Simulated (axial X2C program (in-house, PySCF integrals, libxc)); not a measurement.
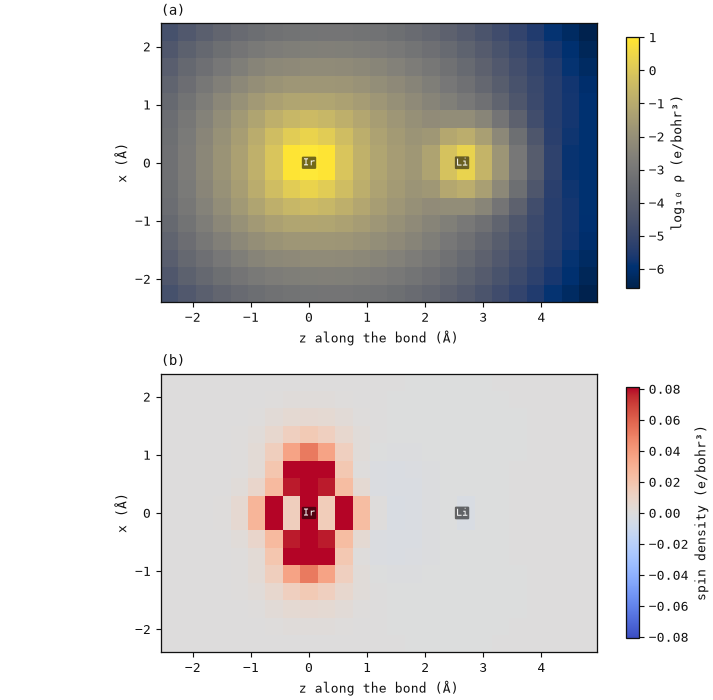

*(a) electron density on a logarithmic scale; (b) spin density, in a plane that holds the axis, at 2.63 Å, on points 0.3 Å apart (one half computed, the other mirrored); the structure near the nuclei is finer than these points.*

# Run report: IrLi⁺, relativistic diatomic calculation

- system: IrLi⁺, single determinant with M_S = 3/2 and |Λ| = 0.
- method: PBE0, spin-free X2C-1e, Ir dyall-cv3z, Li dyall-cv3z (cores contracted) (axial X2C program (in-house, PySCF integrals, libxc))

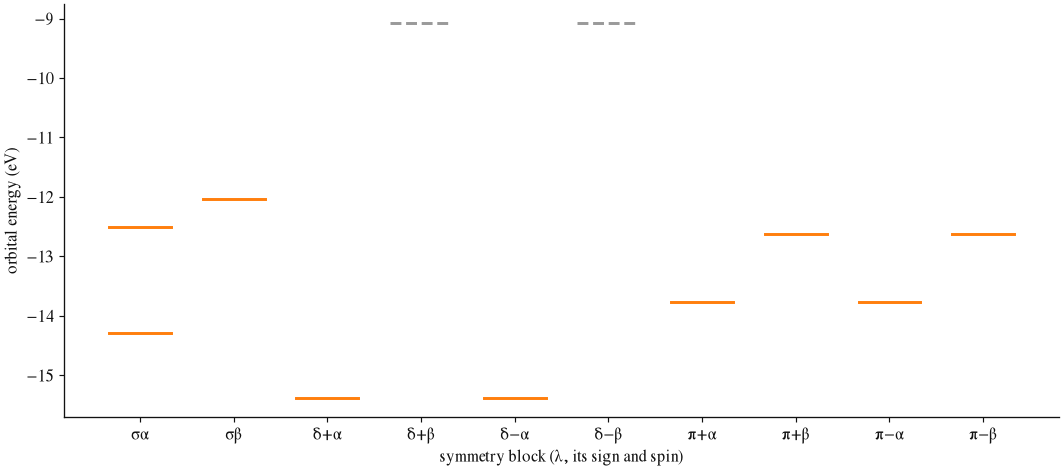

*Orbital energies near the frontier at 2.63 Å, filled (solid) and empty (dashed); a label such as π−α means λ = −1 and α spin.*

The highest filled orbital (σβ; 39 % Ir s, 32 % Ir d) lies at −12.04 eV, the lowest empty one (δ−β; 100 % Ir d) at −9.08 eV.

Input and output of the run follow.

Input file:
```
{"zs": [77, 3], "q": 1, "bas": ["dyall-cv3z", "dyall-cv3z"], "levels": ["PBE0", "HF", "TPSS"], "cc": true, "r0": 2.55, "thr": -2.0, "nmax": 90, "npts": 10, "nst": 2, "ntry": 6}
```

The line is the task of a batch: nuclear charges, charge, bases, the levels to run, a first guess of the distance and further settings. This report covers PBE0 without spin-orbit coupling. The log is that of the reference distance 2.634 Å, started from orbitals converged before.

Launched within a batch (the task file carries these settings):
```bash
python <driver script> task.json out
```

Log:
```
spin-free X2C-1e  PBE0
basis functions 219  fitting functions 1067  grid points 5085
iter        total energy     max residual
   1     -17836.783663286     3.51e-05
   2     -17836.783663291     1.37e-05
converged
one-electron -24533.92403166  Coulomb 7005.23111880  exact exchange -87.27734288  xc functional -267.22188731  nuclear repulsion 46.40847977
```

Outcome:

- outcome: not converged in a step after the SCF shown
- largest ⟨S²⟩ along the curve: 3.76
- hardware: 1 thread of Intel Xeon (Sapphire Rapids), 64 GiB of memory available, shared host
- wall time: 5.8 s
- peak memory: 0.58 GiB

What went wrong:

The SCF whose log is shown converged, but a later step did not. The run therefore gave no full result.
